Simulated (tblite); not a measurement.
# Run report: C$_{5}$H$_{13}$Si$_{2}$, geometry relaxation (part 1 of 2)

The run: geometry relaxation of C$_{5}$H$_{13}$Si$_{2}$, multiplicity 2. Method and program: GFN2-xTB geometry optimisation, gas phase (tblite 0.8.0).

It belongs to a series of runs on one base structure; here: H removed from Si.

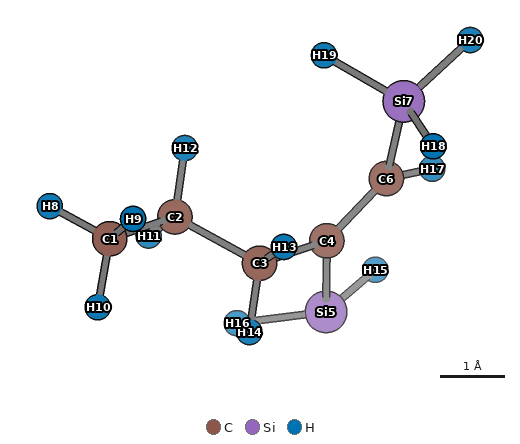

Figure 1. The structure as given in the input (ball-and-stick view, seen at a tilt; atoms are numbered from 1 in the order of the input). Bond lengths as drawn: C–C 1.36 to 1.54 Å, C–H 1.08 to 1.10 Å, C–Si 1.83 to 1.88 Å and H–Si 1.48 to 1.49 Å.

### Summary

- outcome: converged
- total energy: −563.4955 eV
- hardware: 1 CPU thread, shared host
- wall time: 0.7 s
- peak memory: 0.18 GiB

### Input
```
{"job": {"kind": "relax", "xc": "GFN2-xTB", "basis": "xTB"}, "charge": 0, "multiplicity": 2}
C      2.631900    -0.915000    -0.357800
C      1.383500    -0.044500    -0.577000
C      0.533900     0.003100     0.701800
C     -0.741400     0.837300     0.502200
Si    -0.544800     2.672900     0.877000
C     -1.954200     0.336500     0.154700
Si    -2.452800    -1.382600    -0.242900
H      3.233100    -0.934000    -1.265300
H      2.350000    -1.943400    -0.102800
H      3.242000    -0.516300     0.455400
H      1.704200     0.956600    -0.859900
H      0.804700    -0.458900    -1.402400
H      0.263000    -1.014200     1.012900
H      1.121300     0.400700     1.532200
H     -1.697700     3.418300     0.286300
H      0.703500     3.158000     0.243600
H     -2.800100     1.008700     0.062800
H     -2.364600    -2.235500     0.978300
H     -1.570600    -1.949100    -1.282800
H     -3.850100    -1.388200    -0.719500
```

The first line tells a small driver script what to run in tblite; the rest is the geometry in Å.

Run as:
```bash
OMP_NUM_THREADS=1 python <driver script> task.json out
```

### The program's output
```
step      E/eV     max force
  0    -563.18519    1.254
  1    -563.25685    0.939
  2    -563.30290    0.554
  3    -563.32681    0.445
  4    -563.35648    0.439
  5    -563.37804    0.398
  6    -563.38998    0.293
  7    -563.39904    0.282
  8    -563.40782    0.250
  9    -563.41478    0.210
 10    -563.42145    0.180
 11    -563.42809    0.197
 12    -563.43387    0.197
 13    -563.43832    0.170
 14    -563.44198    0.139
 15    -563.44585    0.174
 16    -563.44923    0.152
 17    -563.45125    0.095
 18    -563.45269    0.084
 19    -563.45445    0.097
 20    -563.45671    0.124
 21    -563.45896    0.111
 22    -563.46073    0.102
 23    -563.46234    0.106
 24    -563.46455    0.106
 25    -563.46776    0.153
 26    -563.47127    0.143
 27    -563.47409    0.127
 28    -563.47612    0.106
 29    -563.47798    0.087
 30    -563.47976    0.105
 31    -563.48187    0.101
 32    -563.48317    0.090
 33    -563.48481    0.092
 34    -563.48624    0.082
 35    -563.48743    0.067
 36    -563.48822    0.056
 37    -563.48884    0.055
 38    -563.48938    0.051
 39    -563.48990    0.058
 40    -563.49037    0.072
 41    -563.49077    0.075
 42    -563.49115    0.061
 43    -563.49151    0.030
 44    -563.49176    0.036
 45    -563.49198    0.034
 46    -563.49217    0.031
 47    -563.49236    0.031
 48    -563.49254    0.030
 49    -563.49274    0.032
 50    -563.49299    0.038
 51    -563.49331    0.044
 52    -563.49368    0.046
 53    -563.49400    0.039
 54    -563.49422    0.030
 55    -563.49436    0.028
 56    -563.49448    0.027
 57    -563.49459    0.023
 58    -563.49468    0.019
 59    -563.49475    0.019
 60    -563.49480    0.014
 61    -563.49484    0.016
 62    -563.49487    0.019
 63    -563.49491    0.015
 64    -563.49495    0.016
 65    -563.49500    0.018
 66    -563.49506    0.018
 67    -563.49510    0.015
 68    -563.49514    0.012
 69    -563.49518    0.015
 70    -563.49522    0.014
 71    -563.49525    0.014
 72    -563.49528    0.014
 73    -563.49530    0.012
 74    -563.49533    0.016
 75    -563.49537    0.016
 76    -563.49540    0.012
 77    -563.49542    0.011
 78    -563.49543    0.011
 79    -563.49545    0.011
 80    -563.49548    0.012
 81    -563.49550    0.010
 82    -563.49552    0.009
```

### Trajectory as extended XYZ (Å, eV, eV/Å), 24 of the 83 frames kept, from step=0 to step=82
```
20
Properties=species:S:1:pos:R:3:forces:R:3 step=0 energy=-563.18519
C     2.6319   -0.9150   -0.3578   -0.2020  -0.0010   0.0050
C     1.3835   -0.0445   -0.5770    0.2920  -0.3820   0.4110
C     0.5339    0.0031    0.7018   -0.9210  -0.0400  -0.2070
C    -0.7414    0.8373    0.5022    0.0590   0.1750   0.4040
Si   -0.5448    2.6729    0.8770   -0.2620  -0.2360  -1.1810
C    -1.9542    0.3365    0.1547    0.8200   0.7210   0.2990
Si   -2.4528   -1.3826   -0.2429   -0.0100  -1.2540   0.0040
H     3.2331   -0.9340   -1.2653    0.0060  -0.0370   0.0580
H     2.3500   -1.9434   -0.1028    0.0460   0.2750  -0.0800
H     3.2420   -0.5163    0.4554   -0.0870  -0.0380  -0.1080
H     1.7042    0.9566   -0.8599   -0.0740   0.1160   0.0370
H     0.8047   -0.4589   -1.4024   -0.1150   0.0150   0.0530
H     0.2630   -1.0142    1.0129   -0.0680   0.0170  -0.3000
H     1.1213    0.4007    1.5322    0.0400   0.2560  -0.1460
H    -1.6977    3.4183    0.2863    0.3490  -0.1300   0.4190
H     0.7035    3.1580    0.2436   -0.1540   0.0170   0.4020
H    -2.8001    1.0087    0.0628    0.2450   0.3800   0.1000
H    -2.3646   -2.2355    0.9783   -0.0300   0.1450  -0.3150
H    -1.5706   -1.9491   -1.2828   -0.1310  -0.0070   0.0960
H    -3.8501   -1.3882   -0.7195    0.1970   0.0080   0.0500
20
Properties=species:S:1:pos:R:3:forces:R:3 step=4 energy=-563.35648
C     2.6243   -0.9116   -0.3565   -0.0500   0.0130   0.0210
C     1.3792   -0.0533   -0.5595   -0.0380   0.0200  -0.0730
C     0.5025    0.0022    0.7003    0.1180  -0.1130  -0.0440
C    -0.7349    0.8440    0.5306    0.0100  -0.2560  -0.2110
Si   -0.5539    2.6565    0.7668    0.0850  -0.0480  -0.0570
C    -1.9319    0.3399    0.1648   -0.2290  -0.1350   0.0180
Si   -2.4389   -1.4213   -0.2357    0.0730   0.2950   0.0130
H     3.2305   -0.9364   -1.2594   -0.0370   0.0340  -0.0260
H     2.3500   -1.9318   -0.1068   -0.0440  -0.0740   0.0270
H     3.2365   -0.5178    0.4499    0.0180   0.0420   0.0620
H     1.6908    0.9531   -0.8461   -0.0580   0.0720   0.0640
H     0.7978   -0.4565   -1.3887   -0.0960  -0.0410  -0.0180
H     0.2417   -1.0204    0.9813   -0.1240  -0.0250  -0.0410
H     1.1105    0.4196    1.5041    0.0410   0.0210   0.1160
H    -1.6862    3.4222    0.3224   -0.3340   0.2850  -0.0120
H     0.7040    3.1692    0.2855    0.3630   0.2140   0.0720
H    -2.7572    1.0452    0.0754    0.1510   0.0250   0.0090
H    -2.3661   -2.2414    0.9668    0.0270  -0.1960   0.1200
H    -1.5755   -1.9613   -1.2842    0.0450  -0.1170  -0.0550
H    -3.8282   -1.3895   -0.7142    0.0800  -0.0160   0.0150
20
Properties=species:S:1:pos:R:3:forces:R:3 step=7 energy=-563.39904
C     2.6177   -0.9094   -0.3540    0.0170  -0.0340  -0.0090
C     1.3710   -0.0545   -0.5598    0.0540  -0.0430  -0.0310
C     0.5025   -0.0093    0.6990   -0.0150  -0.0130  -0.0120
C    -0.7317    0.8267    0.5196    0.0890   0.1670  -0.2090
Si   -0.5501    2.6469    0.6894    0.0300   0.1460  -0.0670
C    -1.9394    0.3283    0.1748    0.0700   0.0980   0.0660
Si   -2.4232   -1.4181   -0.2284   -0.0270  -0.2130   0.0420
H     3.2234   -0.9335   -1.2578   -0.0300   0.0260  -0.0130
H     2.3446   -1.9330   -0.1056   -0.0210   0.0120   0.0210
H     3.2335   -0.5143    0.4528   -0.0560   0.0090  -0.0010
H     1.6752    0.9580   -0.8305   -0.0360   0.0490  -0.0210
H     0.7831   -0.4596   -1.3833   -0.0360  -0.0110  -0.0590
H     0.2157   -1.0291    0.9602    0.0400  -0.0280   0.0950
H     1.1056    0.4278    1.4988   -0.0010  -0.1810   0.1200
H    -1.7113    3.4538    0.3452    0.0470   0.0300   0.0370
H     0.7420    3.1999    0.3223    0.0510   0.0910   0.1090
H    -2.7203    1.0708    0.0824   -0.2040  -0.0240  -0.0730
H    -2.3631   -2.2667    0.9710    0.0480  -0.0540  -0.0510
H    -1.5736   -1.9816   -1.2894    0.0000  -0.0190   0.0730
H    -3.8068   -1.3923   -0.7097   -0.0170  -0.0100  -0.0150
20
Properties=species:S:1:pos:R:3:forces:R:3 step=11 energy=-563.42809
C     2.6148   -0.9119   -0.3561   -0.0280   0.0290  -0.0180
C     1.3696   -0.0599   -0.5649   -0.0590   0.0220   0.0290
C     0.5005   -0.0160    0.6939   -0.0520   0.0460  -0.0120
C    -0.7166    0.8474    0.4736   -0.0890  -0.0290   0.1390
Si   -0.5363    2.6705    0.6338    0.0640  -0.0440  -0.0510
C    -1.9389    0.3336    0.1851   -0.0300  -0.0280  -0.1230
Si   -2.4162   -1.4337   -0.2131    0.0310   0.1920   0.0300
H     3.2163   -0.9284   -1.2613    0.0350  -0.0360  -0.0030
H     2.3374   -1.9327   -0.1010    0.0130   0.0070  -0.0250
H     3.2203   -0.5103    0.4545   -0.0040  -0.0020  -0.0170
H     1.6582    0.9631   -0.8267    0.0130  -0.0780  -0.0350
H     0.7728   -0.4613   -1.3887    0.0620   0.0170   0.0260
H     0.2070   -1.0347    0.9655   -0.0640   0.0780  -0.0630
H     1.0990    0.3905    1.5175   -0.0510  -0.0340  -0.0520
H    -1.7146    3.4816    0.3639    0.1160   0.0200   0.0050
H     0.7750    3.2414    0.3682   -0.0490   0.0750   0.0870
H    -2.7353    1.0682    0.0702    0.0250  -0.1530  -0.0310
H    -2.3497   -2.2997    0.9681    0.0290  -0.0570   0.0210
H    -1.5705   -1.9993   -1.2763    0.0150  -0.0020   0.0640
H    -3.7976   -1.3975   -0.7094    0.0240  -0.0230   0.0300
20
Properties=species:S:1:pos:R:3:forces:R:3 step=14 energy=-563.44198
C     2.6079   -0.9094   -0.3594    0.0150  -0.0230   0.0250
C     1.3602   -0.0620   -0.5620    0.0400   0.0020  -0.0670
C     0.4871   -0.0153    0.6888    0.0340  -0.0280   0.0110
C    -0.7183    0.8585    0.4682   -0.0180  -0.0650   0.0710
Si   -0.5192    2.6774    0.5640    0.0200  -0.0510   0.0500
C    -1.9365    0.3336    0.1778   -0.0340   0.0080  -0.0320
Si   -2.4045   -1.4305   -0.1971   -0.0150  -0.1040  -0.0100
H     3.2150   -0.9303   -1.2623   -0.0230   0.0020   0.0180
H     2.3341   -1.9298   -0.1024   -0.0020  -0.0310  -0.0200
H     3.2102   -0.5078    0.4524    0.0340   0.0150   0.0070
H     1.6463    0.9565   -0.8264    0.0610   0.0750  -0.0480
H     0.7715   -0.4608   -1.3872   -0.0420  -0.0510  -0.0680
H     0.1849   -1.0303    0.9527   -0.1250  -0.0160  -0.0580
H     1.0856    0.3663    1.5181    0.0310   0.0870   0.0560
H    -1.6970    3.5046    0.3853    0.0500   0.0550  -0.0280
H     0.7901    3.2828    0.4225    0.0160   0.0590   0.0630
H    -2.7359    1.0553    0.0592   -0.1100   0.0000  -0.0630
H    -2.3367   -2.3299    0.9659    0.0180   0.0500  -0.0050
H    -1.5669   -2.0139   -1.2581    0.0390   0.0230   0.0460
H    -3.7831   -1.4045   -0.7030    0.0130  -0.0080   0.0510
20
Properties=species:S:1:pos:R:3:forces:R:3 step=18 energy=-563.45269
C     2.6055   -0.9106   -0.3590   -0.0110   0.0060  -0.0080
C     1.3581   -0.0614   -0.5698   -0.0160  -0.0050   0.0310
C     0.4824   -0.0160    0.6862   -0.0470   0.0140  -0.0320
C    -0.7260    0.8604    0.4738   -0.0180   0.0130  -0.0810
Si   -0.5029    2.6766    0.5386   -0.0210   0.0140   0.0550
C    -1.9428    0.3341    0.1650   -0.0290  -0.0170   0.0390
Si   -2.3997   -1.4391   -0.1875    0.0170   0.0090  -0.0130
H     3.2124   -0.9321   -1.2612    0.0050   0.0050  -0.0070
H     2.3321   -1.9330   -0.1067   -0.0010   0.0110   0.0110
H     3.2088   -0.5047    0.4512   -0.0050  -0.0200  -0.0060
H     1.6503    0.9588   -0.8381   -0.0080  -0.0470  -0.0020
H     0.7688   -0.4669   -1.3963    0.0220   0.0210   0.0320
H     0.1523   -1.0272    0.9355    0.0270  -0.0010  -0.0340
H     1.0794    0.3588    1.5252   -0.0290  -0.0060  -0.0700
H    -1.6681    3.5277    0.3904    0.0240   0.0330  -0.0260
H     0.7970    3.3193    0.4713   -0.0040  -0.0270   0.0670
H    -2.7600    1.0381    0.0367    0.0530   0.0230  -0.0220
H    -2.3230   -2.3409    0.9678    0.0100   0.0220   0.0730
H    -1.5533   -2.0188   -1.2370    0.0680  -0.0170  -0.0350
H    -3.7764   -1.4124   -0.6890   -0.0350  -0.0300   0.0260
20
Properties=species:S:1:pos:R:3:forces:R:3 step=21 energy=-563.45896
C     2.6042   -0.9119   -0.3589   -0.0100   0.0030  -0.0070
C     1.3573   -0.0618   -0.5717   -0.0040  -0.0160  -0.0050
C     0.4743   -0.0149    0.6786   -0.0350   0.0120  -0.0610
C    -0.7338    0.8631    0.4592   -0.0200  -0.0260   0.0090
Si   -0.5015    2.6776    0.5547    0.0000  -0.0040   0.0180
C    -1.9537    0.3316    0.1673    0.0110   0.0030  -0.0830
Si   -2.3967   -1.4501   -0.1882    0.0280   0.1070   0.0140
H     3.2109   -0.9312   -1.2615    0.0000  -0.0100  -0.0050
H     2.3309   -1.9344   -0.1066    0.0010   0.0130   0.0050
H     3.2100   -0.5074    0.4501   -0.0190  -0.0120   0.0020
H     1.6552    0.9544   -0.8470   -0.0280  -0.0170   0.0290
H     0.7703   -0.4681   -1.3982    0.0110   0.0010  -0.0070
H     0.1408   -1.0280    0.9200    0.0510   0.0440  -0.0040
H     1.0726    0.3598    1.5166   -0.0640  -0.0250  -0.0410
H    -1.6477    3.5461    0.3814   -0.0350   0.0450  -0.0250
H     0.7976    3.3265    0.5067   -0.0040  -0.0650   0.0630
H    -2.7687    1.0370    0.0180    0.0830  -0.0300   0.0260
H    -2.3145   -2.3328    0.9851    0.0130   0.0260   0.0090
H    -1.5295   -2.0214   -1.2341   -0.0390   0.0090   0.0450
H    -3.7833   -1.4234   -0.6745    0.0580  -0.0600   0.0170
20
Properties=species:S:1:pos:R:3:forces:R:3 step=25 energy=-563.46776
C     2.5991   -0.9136   -0.3606    0.0020  -0.0130   0.0020
C     1.3532   -0.0657   -0.5805   -0.0010   0.0240  -0.0530
C     0.4564   -0.0122    0.6545    0.0790  -0.0320   0.0690
C    -0.7450    0.8691    0.4411    0.0750   0.0650  -0.0130
Si   -0.5005    2.6821    0.5584   -0.0850   0.0230  -0.0110
C    -1.9585    0.3328    0.1448    0.0500   0.0700  -0.0400
Si   -2.3830   -1.4497   -0.1784   -0.0130  -0.1000   0.0340
H     3.2071   -0.9333   -1.2627   -0.0010  -0.0150   0.0090
H     2.3275   -1.9348   -0.1056   -0.0190  -0.0290  -0.0060
H     3.2040   -0.5120    0.4499   -0.0150   0.0270   0.0090
H     1.6523    0.9482   -0.8521    0.0050   0.0690  -0.0220
H     0.7724   -0.4724   -1.4084   -0.0070  -0.0220  -0.0810
H     0.1280   -1.0229    0.8939   -0.0490  -0.0830   0.0130
H     1.0444    0.3526    1.4983    0.0600   0.0530   0.0780
H    -1.6207    3.5870    0.3687    0.0010  -0.0360  -0.0120
H     0.8008    3.3252    0.5925    0.0290  -0.0820   0.0530
H    -2.7686    1.0327   -0.0049   -0.1210   0.0930  -0.0050
H    -2.2944   -2.3175    1.0078    0.0310   0.0450   0.0020
H    -1.5081   -2.0261   -1.2114   -0.0270  -0.0160   0.0050
H    -3.7715   -1.4587   -0.6485    0.0030  -0.0410  -0.0270
20
Properties=species:S:1:pos:R:3:forces:R:3 step=29 energy=-563.47798
C     2.5939   -0.9180   -0.3631   -0.0160   0.0150  -0.0160
C     1.3511   -0.0660   -0.5999   -0.0060   0.0050   0.0510
C     0.4499   -0.0125    0.6362   -0.0340   0.0360   0.0060
C    -0.7480    0.8800    0.4167   -0.0510  -0.0300   0.0180
Si   -0.5185    2.6900    0.5976    0.0480  -0.0410  -0.0400
C    -1.9608    0.3488    0.1049   -0.0550  -0.0090   0.0150
Si   -2.3717   -1.4520   -0.1665   -0.0010   0.0780  -0.0200
H     3.2054   -0.9407   -1.2623    0.0310  -0.0290   0.0110
H     2.3201   -1.9397   -0.1055   -0.0240   0.0320  -0.0230
H     3.1943   -0.5137    0.4507   -0.0360   0.0170  -0.0230
H     1.6526    0.9522   -0.8642   -0.0120  -0.0420  -0.0330
H     0.7789   -0.4785   -1.4362    0.0370   0.0620   0.0490
H     0.1163   -1.0271    0.8702   -0.0080   0.0690   0.0090
H     1.0262    0.3591    1.4881    0.0700  -0.0300  -0.0220
H    -1.5974    3.6235    0.3368   -0.0320  -0.0310  -0.0080
H     0.8034    3.2833    0.6919    0.0240  -0.0340   0.0450
H    -2.7851    1.0434   -0.0297    0.0510  -0.0050  -0.0160
H    -2.2651   -2.2769    1.0439    0.0430   0.0010   0.0520
H    -1.4893   -2.0310   -1.1881   -0.0120  -0.0530  -0.0180
H    -3.7613   -1.5134   -0.6247   -0.0160  -0.0120  -0.0370
20
Properties=species:S:1:pos:R:3:forces:R:3 step=32 energy=-563.48317
C     2.5878   -0.9170   -0.3666    0.0170  -0.0050   0.0150
C     1.3468   -0.0645   -0.6004    0.0210   0.0120  -0.0540
C     0.4426   -0.0091    0.6333    0.0320   0.0180  -0.0420
C    -0.7532    0.8842    0.4111   -0.0150  -0.0090   0.0230
Si   -0.5143    2.6915    0.5793    0.0670   0.0120  -0.0170
C    -1.9656    0.3553    0.0920   -0.0070  -0.0450   0.0470
Si   -2.3651   -1.4496   -0.1599   -0.0250  -0.0600  -0.0190
H     3.2085   -0.9486   -1.2598   -0.0190   0.0190  -0.0020
H     2.3117   -1.9370   -0.1097   -0.0330  -0.0040   0.0090
H     3.1827   -0.5098    0.4476    0.0160   0.0090   0.0280
H     1.6478    0.9497   -0.8728    0.0200   0.0440   0.0110
H     0.7842   -0.4725   -1.4411   -0.0740  -0.0090  -0.0060
H     0.1013   -1.0222    0.8584    0.0220   0.0510   0.0540
H     1.0293    0.3564    1.4820   -0.0120  -0.0380  -0.0180
H    -1.5890    3.6343    0.3321   -0.0060  -0.0380  -0.0060
H     0.8087    3.2675    0.7517   -0.0140  -0.0300   0.0310
H    -2.7854    1.0525   -0.0428    0.0010  -0.0040  -0.0380
H    -2.2440   -2.2667    1.0633    0.0220   0.0770  -0.0420
H    -1.4849   -2.0464   -1.1794   -0.0380  -0.0070   0.0310
H    -3.7550   -1.5376   -0.6214    0.0250   0.0080  -0.0040
20
Properties=species:S:1:pos:R:3:forces:R:3 step=36 energy=-563.48822
C     2.5816   -0.9163   -0.3683   -0.0290   0.0160  -0.0060
C     1.3440   -0.0598   -0.6136   -0.0280   0.0100   0.0040
C     0.4381   -0.0017    0.6196   -0.0010  -0.0170   0.0210
C    -0.7609    0.8893    0.4047    0.0310  -0.0080  -0.0190
Si   -0.5029    2.6941    0.5636   -0.0170  -0.0250  -0.0210
C    -1.9721    0.3571    0.0815    0.0280   0.0100   0.0050
Si   -2.3608   -1.4534   -0.1550    0.0100   0.0390  -0.0050
H     3.2081   -0.9539   -1.2573   -0.0160   0.0210   0.0040
H     2.2949   -1.9341   -0.1117   -0.0020   0.0200   0.0180
H     3.1714   -0.5057    0.4495   -0.0060  -0.0260  -0.0040
H     1.6477    0.9557   -0.8829    0.0090  -0.0020  -0.0010
H     0.7762   -0.4679   -1.4518   -0.0170   0.0060  -0.0050
H     0.0900   -1.0086    0.8531    0.0330  -0.0440  -0.0030
H     1.0286    0.3491    1.4704    0.0010   0.0560   0.0030
H    -1.5751    3.6412    0.3200    0.0250  -0.0240   0.0020
H     0.8136    3.2381    0.8386    0.0040   0.0100   0.0220
H    -2.7870    1.0585   -0.0695    0.0040  -0.0530  -0.0110
H    -2.2119   -2.2333    1.0839   -0.0050   0.0140   0.0180
H    -1.4836   -2.0669   -1.1619    0.0110  -0.0190  -0.0220
H    -3.7451   -1.5705   -0.6158   -0.0350   0.0170  -0.0010
20
Properties=species:S:1:pos:R:3:forces:R:3 step=39 energy=-563.48990
C     2.5774   -0.9139   -0.3685   -0.0010  -0.0070  -0.0070
C     1.3408   -0.0569   -0.6157    0.0090  -0.0120   0.0240
C     0.4396   -0.0022    0.6205    0.0090  -0.0010   0.0110
C    -0.7582    0.8870    0.4038   -0.0080  -0.0260   0.0020
Si   -0.5002    2.6900    0.5569    0.0500   0.0020   0.0020
C    -1.9699    0.3556    0.0848   -0.0010  -0.0180  -0.0550
Si   -2.3608   -1.4525   -0.1577   -0.0020  -0.0100  -0.0100
H     3.2050   -0.9508   -1.2562   -0.0100   0.0020  -0.0100
H     2.2904   -1.9307   -0.1092   -0.0090   0.0020  -0.0050
H     3.1697   -0.5082    0.4501   -0.0260   0.0060  -0.0090
H     1.6499    0.9580   -0.8837   -0.0300  -0.0210  -0.0010
H     0.7693   -0.4654   -1.4525    0.0200   0.0270   0.0160
H     0.0953   -1.0112    0.8549    0.0450  -0.0030   0.0030
H     1.0307    0.3573    1.4675    0.0010   0.0190   0.0060
H    -1.5717    3.6340    0.3186   -0.0220   0.0220  -0.0090
H     0.8135    3.2320    0.8519   -0.0070   0.0080   0.0170
H    -2.7846    1.0538   -0.0755   -0.0050  -0.0150   0.0020
H    -2.2083   -2.2218    1.0877   -0.0120  -0.0010   0.0060
H    -1.4843   -2.0733   -1.1641   -0.0160   0.0030   0.0040
H    -3.7485   -1.5702   -0.6166    0.0150   0.0210   0.0130
```

Hardware: one thread of Arm Neoverse V1. The machine was shared with other jobs.
